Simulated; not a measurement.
**MnH$_{5}$: geometry relaxation (part 1 of 2)**

System: MnH$_{5}$ (F-43m, 6 atoms in the cell).
Method: DFT PBE, scalar-relativistic, plane waves, PAW, spin-polarised.

The structure was made by a generator, so it may or may not be a known phase. Figures and captions count atoms from 1; the log counts them from 0 in places.

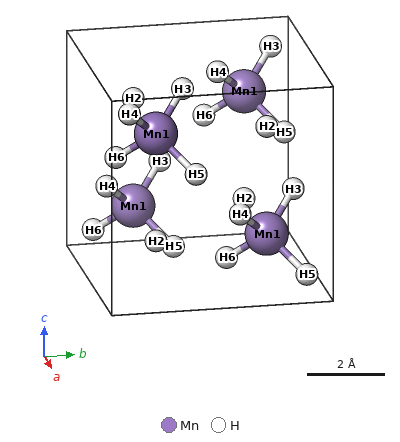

The structure as given in the input (ball-and-stick view of the cell 4 times as large as that of the calculation, set on its symmetry axes, seen at an oblique angle; atoms are numbered from 1 in the order of the input). An atom can appear more than once, as a periodic image.

## The input
```yaml
crystal:
  lattice:
    - [0.0, 2.9746924062, 2.9746924062]
    - [2.9746924062, 0.0, 2.9746924062]
    - [2.9746924062, 2.9746924062, 0.0]
  atoms:
    - { symbol: Mn, position: [0.75, 0.75, 0.75], spin: 2.06 }
    - { symbol: H, position: [0.25, 0.25, 0.25], spin: -0.4 }
    - { symbol: H, position: [0.900551679, 0.298344963, 0.900551679] }
    - { symbol: H, position: [0.900551679, 0.900551679, 0.900551679] }
    - { symbol: H, position: [0.298344963, 0.900551679, 0.900551679] }
    - { symbol: H, position: [0.900551679, 0.900551679, 0.298344963] }
basis:
  ecutwfc: 420
kpoints:
  mp_grid: { grid: [12, 12, 12] }
hamiltonian:
  xc: pbe
scf:
  occupations: { method: gaussian, width: 0.1 }
output:
  forces: true
  stress: true
  eigenvalues: true
  populations: true
  write_density: true
  write_potential: true
  elf: true
  volumetric_format: npy
magnetization:
  spin_polarized: true
relax:
  adjacent_minimum: "off"
  f_tol: 0.01
  max_steps: 80
  cell: { stress_tol: 0.05 }
```

Run on 1 thread of Arm Neoverse N1, 60 GiB of memory available, shared host.

Launch command:
```bash
dft run input.yaml --threads 1 --pin off --max-ram 2560MiB --backend cpu --events-out ev --progress --plain --runs-dir out
```

## The program's output
```
Engine: dft, aarch64-unknown-linux-gnu
Pseudopotentials: kind: paw
Pseudopotential: Mn, paw, valence charge 15, recommended cutoff 420 eV (normal), Mn.paw
Pseudopotential: H, paw, valence charge 1, recommended cutoff 420 eV (normal), H.paw
Functional definition: PBE
  parameter kappa = 0.804
  parameter beta = 0.06672455060314922
  exchange = pbe_x(kappa = kappa, mu = beta*pi^2/3)
  correlation = pbe_c(beta = beta)
Crystal: 6 atoms, lattice volume = 52.645 Å³
Basis set: ecut = 420 eV, 965 PW (Γ), exchange–correlation on 60×60×60 points (8 copies of the dense FFT grid, shifted against one another)
Bands: 18, of which v1, the nominal top of the filled ones, is band 10 counted from 1 (9 counted from 0)
Symmetry: 24 space group operations
Space group: F-43m (ITA 216), of the structure as read, at distance tolerance 3.7e-5 Å
Magnetic group: BNS 216.74 (UNI 1576), of the structure as read, at distance tolerance 3.7e-5 Å
k-points: 72 of 1728 (time reversal used)
Non-local potential: Mn, projectors of the file, l = 0: 3, l = 1: 2, l = 2: 3, l = 3: 1
Non-local potential: H, projectors of the file, l = 0: 2, l = 1: 1
PAW form: soft (Blöchl's): semilocal exchange-correlation on the pseudo side does not see the compensation charge
PAW one-centre angular grid: Mn, 590 points (default); XC on 64 Gauss nodes
PAW one-centre angular grid: H, 110 points (default); XC on 64 Gauss nodes
Starting moments: Σ|m| = 2.46 μB on 2 of 6 sites
Initial wavefunctions: pseudopotential atomic-orbital guess
Functional: x = pbe(κ = 0.804, μ = 0.2195149727645171), c = pbe(β = 0.06672455060314922)
SCF iter   1: F=—  HF=-3973.064892 eV  |F-HF|=—  |Δ(HF+E_count)|=         —  Δρ=7.17e-2 (↑4.73e-2 ↓7.17e-2)  dr2=4.98e0  dr2_m=2.92e-1  M=1.979 μB ∫|m|=2.802 μB  β_m=0.30  ethr=3.10e-3  ⟨swp⟩=4.0  Hψ=11053  notcnv=0  defer=1
Mixer restart at iter 1: flushing history
preconditioner: auto → Kerker (q_TF=auto, 2.322 Å⁻¹)  [metal: Δε(μ)=0.016 eV  Ē_g=8.871 eV  σ=0.100 eV  W_gap=0.09  n_scr=14 (ndim 8)  ℏωp=17.7 eV  f_vac=0.000  D(μ)=1.08/eV (n_scr^D=8)]
spin=Collinear: Kerker preconditioning applied to the charge; magnetization (m = ρ↑ − ρ↓) channel mixes plain (no charge-response kernel on spin).
SCF iter   2: F=—  HF=-3971.650232 eV  |F-HF|=—  |Δ(HF+E_count)|=    1.41e0  Δρ=3.97e-2 (↑3.13e-2 ↓3.97e-2)  dr2=1.28e0  dr2_m=2.92e-1  M=2.035 μB ∫|m|=2.928 μB  β_m=0.39  ethr=3.10e-3  ⟨swp⟩=2.7  Hψ=5684  notcnv=0  defer=388
SCF iter   3: F=—  HF=-3971.812233 eV  |F-HF|=—  |Δ(HF+E_count)|=   1.62e-1  Δρ=2.46e-2 (↑2.46e-2 ↓2.22e-2)  dr2=6.08e-1  dr2_m=1.41e-1  M=2.040 μB ∫|m|=3.042 μB  β_m=0.70  ethr=3.10e-3  ⟨swp⟩=2.0  Hψ=3898  notcnv=0  defer=394
SCF iter   4: F=—  HF=-3972.164140 eV  |F-HF|=—  |Δ(HF+E_count)|=   3.52e-1  Δρ=1.73e-2 (↑1.73e-2 ↓7.14e-3)  dr2=2.81e-1  dr2_m=3.68e-2  M=2.042 μB ∫|m|=3.226 μB  β_m=0.79  ethr=3.04e-3  ⟨swp⟩=2.0  Hψ=3418  notcnv=0  defer=402
SCF iter   5: F=—  HF=-3972.196659 eV  |F-HF|=—  |Δ(HF+E_count)|=         —  Δρ=6.13e-3 (↑1.71e-3 ↓6.13e-3)  dr2=2.61e-2  dr2_m=3.46e-3  M=2.009 μB ∫|m|=3.393 μB  β_m=0.79  ethr=1.41e-3  ⟨swp⟩=2.8  Hψ=4909  notcnv=0  defer=455
Mixer restart at iter 5: flushing history
SCF iter   6: F=—  HF=-3972.202359 eV  |F-HF|=—  |Δ(HF+E_count)|=   5.70e-3  Δρ=5.06e-3 (↑5.06e-3 ↓1.27e-3)  dr2=1.20e-2  dr2_m=3.73e-3  M=2.011 μB ∫|m|=3.444 μB  β_m=0.78  ethr=1.31e-4  ⟨swp⟩=2.5  Hψ=4472  notcnv=0  defer=456
SCF iter   7: F=—  HF=-3972.201702 eV  |F-HF|=—  |Δ(HF+E_count)|=   6.57e-4  Δρ=2.48e-3 (↑1.72e-3 ↓2.48e-3)  dr2=8.10e-3  dr2_m=1.88e-4  M=2.004 μB ∫|m|=3.450 μB  β_m=0.73  ethr=6.01e-5  ⟨swp⟩=2.3  Hψ=4990  notcnv=0  defer=455
SCF iter   8: F=—  HF=-3972.202269 eV  |F-HF|=—  |Δ(HF+E_count)|=   5.68e-4  Δρ=7.61e-4 (↑7.61e-4 ↓3.31e-4)  dr2=7.06e-4  dr2_m=5.54e-5  M=2.004 μB ∫|m|=3.481 μB  β_m=0.87  ethr=4.05e-5  ⟨swp⟩=2.5  Hψ=4233  notcnv=0  defer=456
SCF iter   9: F=—  HF=-3972.202755 eV  |F-HF|=—  |Δ(HF+E_count)|=   4.86e-4  Δρ=1.65e-4 (↑1.50e-4 ↓1.65e-4)  dr2=7.56e-5  dr2_m=1.59e-6  M=2.003 μB ∫|m|=3.488 μB  β_m=0.93  ethr=3.53e-6  ⟨swp⟩=2.4  Hψ=3474  notcnv=0  defer=456
SCF iter  10: F=—  HF=-3972.202889 eV  |F-HF|=—  |Δ(HF+E_count)|=   1.33e-4  Δρ=1.98e-4 (↑1.98e-4 ↓8.49e-5)  dr2=3.94e-5  dr2_m=1.69e-6  M=2.003 μB ∫|m|=3.491 μB  β_m=0.97  ethr=3.78e-7  ⟨swp⟩=2.1  Hψ=3252  notcnv=0  defer=456
SCF iter  11: F=—  HF=-3972.202897 eV  |F-HF|=—  |Δ(HF+E_count)|=   8.10e-6  Δρ=2.77e-5 (↑1.89e-5 ↓2.77e-5)  dr2=4.13e-7  dr2_m=2.05e-7  M=2.003 μB ∫|m|=3.491 μB  β_m=0.98  ethr=1.97e-7  ⟨swp⟩=2.2  Hψ=3380  notcnv=0  defer=456
SCF iter  12: F=—  HF=-3972.202898 eV  |F-HF|=—  |Δ(HF+E_count)|=   9.95e-7  Δρ=1.02e-5 (↑7.62e-6 ↓1.02e-5)  dr2=7.33e-8  dr2_m=2.53e-8  M=2.003 μB ∫|m|=3.491 μB  β_m=0.99  ethr=2.07e-9  ⟨swp⟩=2.0  Hψ=3450  notcnv=0  defer=456
SCF iter  13: F=—  HF=-3972.202898 eV  |F-HF|=—  |Δ(HF+E_count)|=   1.13e-7  Δρ=3.52e-6 (↑3.52e-6 ↓2.42e-6)  dr2=7.65e-9  dr2_m=3.19e-9  M=2.003 μB ∫|m|=3.490 μB  β_m=1.00  ethr=3.67e-10  ⟨swp⟩=2.0  Hψ=3418  notcnv=0  defer=456
SCF iter  14: F=-3972.202898 eV  HF=-3972.202898 eV  |F-HF|=1.45e-8  |Δ(HF+E_count)|=   2.02e-8  Δρ=2.85e-6 (↑2.85e-6 ↓2.53e-6)  dr2=1.65e-8  dr2_m=1.01e-10  M=2.003 μB ∫|m|=3.490 μB  ethr=3.83e-11  ⟨swp⟩=9.7  Hψ=15332  notcnv=0
SCF 1 converged in 14 iterations: F = -3972.202898 eV  dr2 = 1.65e-8
  greatest PAW one-centre occupation: 1.000 electrons in one spin orbital (limit 2), on the Mn atom at site 0 (counted from 0), in its partial waves of l = 1
relax step   1: F+E_penalty+E_count = -3972.20289780 eV  Δ(F+E_penalty+E_count) = +0.000e0 eV  max|allowed force component| = 1.553e-3 eV/Å  Δτ_max = 0.0000 Å  P = +0.168 GPa  Ω = 52.645 Å³  (14 SCF iters, dr2 threshold 1.00e-7 eV, accepted)
Crystal: 6 atoms, lattice volume = 53.033 Å³
Basis set: ecut = 420 eV, 1037 PW (Γ), exchange–correlation on 60×60×60 points (8 copies of the dense FFT grid, shifted against one another)
Initial density: handed on by an earlier stage of this run
Starting moments: Σ|m| = 2.46 μB on 2 of 6 sites; this step starts from the density that it was given
Initial wavefunctions: those handed on with the density
iter 1 solved again at ethr=1.19e-6 eV; its pass at ethr=3.10e-3 eV (dr2=2.38e-4 eV) is discarded
SCF iter   1: F=—  HF=-3972.202594 eV  |F-HF|=—  |Δ(HF+E_count)|=         —  Δρ=4.04e-4 (↑4.04e-4 ↓3.91e-4)  dr2=2.54e-4  dr2_m=1.90e-5  M=2.003 μB ∫|m|=3.500 μB  β_m=0.65  ethr=1.19e-6  ⟨swp⟩=2.2  Hψ=14375  notcnv=0
preconditioner: auto → none  [metal: Δε(μ)=0.026 eV  Ē_g=8.863 eV  σ=0.100 eV  W_gap=0.14  n_scr=8 (ndim 8)  ℏωp=17.7 eV  f_vac=0.045  D(μ)=0.82/eV (n_scr^D=0)]
SCF iter   2: F=—  HF=-3972.202568 eV  |F-HF|=—  |Δ(HF+E_count)|=   2.56e-5  Δρ=2.82e-4 (↑2.82e-4 ↓2.49e-4)  dr2=1.21e-4  dr2_m=2.29e-6  M=2.003 μB ∫|m|=3.499 μB  β_m=0.38  ethr=1.19e-6  ⟨swp⟩=2.5  Hψ=3693  notcnv=0
SCF iter   3: F=—  HF=-3972.202551 eV  |F-HF|=—  |Δ(HF+E_count)|=   1.71e-5  Δρ=1.21e-4 (↑1.18e-4 ↓1.21e-4)  dr2=5.42e-6  dr2_m=4.68e-6  M=2.003 μB ∫|m|=3.500 μB  β_m=0.49  ethr=6.03e-7  ⟨swp⟩=2.2  Hψ=3419  notcnv=0
SCF iter   4: F=—  HF=-3972.202562 eV  |F-HF|=—  |Δ(HF+E_count)|=   1.08e-5  Δρ=7.56e-5 (↑3.18e-5 ↓7.56e-5)  dr2=2.61e-6  dr2_m=1.05e-6  M=2.003 μB ∫|m|=3.500 μB  β_m=0.54  ethr=2.71e-8  ⟨swp⟩=2.6  Hψ=3647  notcnv=0
SCF iter   5: F=—  HF=-3972.202568 eV  |F-HF|=—  |Δ(HF+E_count)|=   6.25e-6  Δρ=3.54e-5 (↑3.07e-5 ↓3.54e-5)  dr2=2.73e-7  dr2_m=4.85e-7  M=2.003 μB ∫|m|=3.501 μB  β_m=0.70  ethr=1.31e-8  ⟨swp⟩=2.1  Hψ=3675  notcnv=0
SCF iter   6: F=—  HF=-3972.202571 eV  |F-HF|=—  |Δ(HF+E_count)|=   2.63e-6  Δρ=1.71e-5 (↑9.56e-6 ↓1.71e-5)  dr2=6.01e-8  dr2_m=7.77e-8  M=2.002 μB ∫|m|=3.502 μB  β_m=0.85  ethr=1.37e-9  ⟨swp⟩=2.0  Hψ=3675  notcnv=0
SCF iter   7: F=—  HF=-3972.202571 eV  |F-HF|=—  |Δ(HF+E_count)|=   5.20e-7  Δρ=4.63e-6 (↑4.63e-6 ↓1.76e-6)  dr2=1.26e-8  dr2_m=3.43e-9  M=2.002 μB ∫|m|=3.502 μB  β_m=0.92  ethr=3.00e-10  ⟨swp⟩=2.0  Hψ=4037  notcnv=0
SCF iter   8: F=—  HF=-3972.202571 eV  |F-HF|=—  |Δ(HF+E_count)|=   1.25e-8  Δρ=2.57e-6 (↑2.57e-6 ↓1.08e-6)  dr2=6.68e-9  dr2_m=3.17e-10  M=2.002 μB ∫|m|=3.503 μB  β_m=0.96  ethr=6.32e-11  ⟨swp⟩=2.0  Hψ=3344  notcnv=0
SCF iter   9: F=-3972.202571 eV  HF=-3972.202571 eV  |F-HF|=2.24e-8  |Δ(HF+E_count)|=   9.20e-9  Δρ=3.51e-6 (↑3.51e-6 ↓3.06e-6)  dr2=2.49e-8  dr2_m=4.62e-11  M=2.002 μB ∫|m|=3.503 μB  ethr=3.34e-11  ⟨swp⟩=4.6  Hψ=11035  notcnv=0
SCF 2 converged in 9 iterations: F = -3972.202571 eV  dr2 = 2.49e-8
relax step   2: F+E_penalty+E_count = -3972.20257114 eV  Δ(F+E_penalty+E_count) = +3.267e-4 eV  max|allowed force component| = 8.970e-3 eV/Å  Δτ_max = 0.0036 Å  P = +0.060 GPa  Ω = 53.033 Å³  energy of the carried Pulay correction = -4.688e-4 eV  (9 SCF iters, dr2 threshold 7.04e-8 eV, accepted)
Crystal: 6 atoms, lattice volume = 53.018 Å³
iter 1 solved again at ethr=9.67e-8 eV; its pass at ethr=3.10e-3 eV (dr2=1.93e-5 eV) is discarded
SCF iter   1: F=—  HF=-3972.202628 eV  |F-HF|=—  |Δ(HF+E_count)|=         —  Δρ=1.99e-4 (↑1.99e-4 ↓1.05e-4)  dr2=1.92e-5  dr2_m=4.75e-6  M=2.002 μB ∫|m|=3.505 μB  β_m=0.65  ethr=9.67e-8  ⟨swp⟩=1.0  Hψ=12046  notcnv=0
preconditioner: auto → none  [metal: Δε(μ)=0.028 eV  Ē_g=8.862 eV  σ=0.100 eV  W_gap=0.15  n_scr=8 (ndim 8)  ℏωp=17.7 eV  f_vac=0.043  D(μ)=0.83/eV (n_scr^D=0)]
SCF iter   2: F=—  HF=-3972.202625 eV  |F-HF|=—  |Δ(HF+E_count)|=   3.10e-6  Δρ=1.30e-4 (↑1.30e-4 ↓1.11e-4)  dr2=2.57e-5  dr2_m=2.86e-7  M=2.002 μB ∫|m|=3.505 μB  β_m=0.35  ethr=9.59e-8  ⟨swp⟩=2.0  Hψ=4017  notcnv=0
SCF iter   3: F=—  HF=-3972.202623 eV  |F-HF|=—  |Δ(HF+E_count)|=   1.91e-6  Δρ=5.92e-5 (↑4.78e-5 ↓5.92e-5)  dr2=1.06e-6  dr2_m=9.21e-7  M=2.002 μB ∫|m|=3.505 μB  β_m=0.57  ethr=9.59e-8  ⟨swp⟩=2.5  Hψ=3733  notcnv=0
SCF iter   4: F=—  HF=-3972.202626 eV  |F-HF|=—  |Δ(HF+E_count)|=   3.73e-6  Δρ=2.48e-5 (↑1.46e-5 ↓2.48e-5)  dr2=8.49e-8  dr2_m=1.81e-7  M=2.002 μB ∫|m|=3.506 μB  β_m=0.78  ethr=5.28e-9  ⟨swp⟩=2.0  Hψ=3455  notcnv=0
SCF iter   5: F=—  HF=-3972.202628 eV  |F-HF|=—  |Δ(HF+E_count)|=   1.13e-6  Δρ=1.08e-5 (↑8.05e-6 ↓1.08e-5)  dr2=1.59e-7  dr2_m=1.39e-8  M=2.002 μB ∫|m|=3.507 μB  β_m=0.64  ethr=4.25e-10  ⟨swp⟩=2.5  Hψ=3969  notcnv=0
SCF iter   6: F=—  HF=-3972.202628 eV  |F-HF|=—  |Δ(HF+E_count)|=   8.30e-8  Δρ=3.83e-6 (↑2.15e-6 ↓3.83e-6)  dr2=1.13e-8  dr2_m=2.60e-9  M=2.002 μB ∫|m|=3.507 μB  β_m=0.82  ethr=4.25e-10  ⟨swp⟩=2.0  Hψ=3370  notcnv=0
SCF iter   7: F=—  HF=-3972.202628 eV  |F-HF|=—  |Δ(HF+E_count)|=   1.24e-8  Δρ=1.46e-6 (↑1.46e-6 ↓1.16e-6)  dr2=1.83e-9  dr2_m=5.07e-10  M=2.002 μB ∫|m|=3.507 μB  β_m=0.91  ethr=5.65e-11  ⟨swp⟩=2.5  Hψ=3940  notcnv=0
SCF iter   8: F=-3972.202628 eV  HF=-3972.202628 eV  |F-HF|=7.64e-9  |Δ(HF+E_count)|=   3.94e-9  Δρ=2.51e-6 (↑2.51e-6 ↓1.67e-6)  dr2=8.76e-9  dr2_m=2.40e-10  M=2.002 μB ∫|m|=3.507 μB  ethr=9.13e-12  ⟨swp⟩=4.0  Hψ=10576  notcnv=0
SCF 3 converged in 8 iterations: F = -3972.202628 eV  dr2 = 8.76e-9
relax step   3: F+E_penalty+E_count = -3972.20262767 eV  Δ(F+E_penalty+E_count) = -5.653e-5 eV  max|allowed force component| = 1.427e-4 eV/Å  Δτ_max = 0.0014 Å  P = -0.002 GPa  Ω = 53.018 Å³  energy of the carried Pulay correction = -4.514e-4 eV  (8 SCF iters, dr2 threshold 8.91e-9 eV, accepted)
Initial wavefunctions: pseudopotential atomic-orbital guess (no wavefunctions were taken with the density)
iter 1 solved again at ethr=9.35e-8 eV; its pass at ethr=3.10e-3 eV (dr2=1.87e-5 eV) is discarded
```

The PBE cell relaxation behind this (6 atoms in its input) needed 2 min of wall time on one thread of Arm Neoverse N1. The machine was shared with other jobs. The program was a development build.
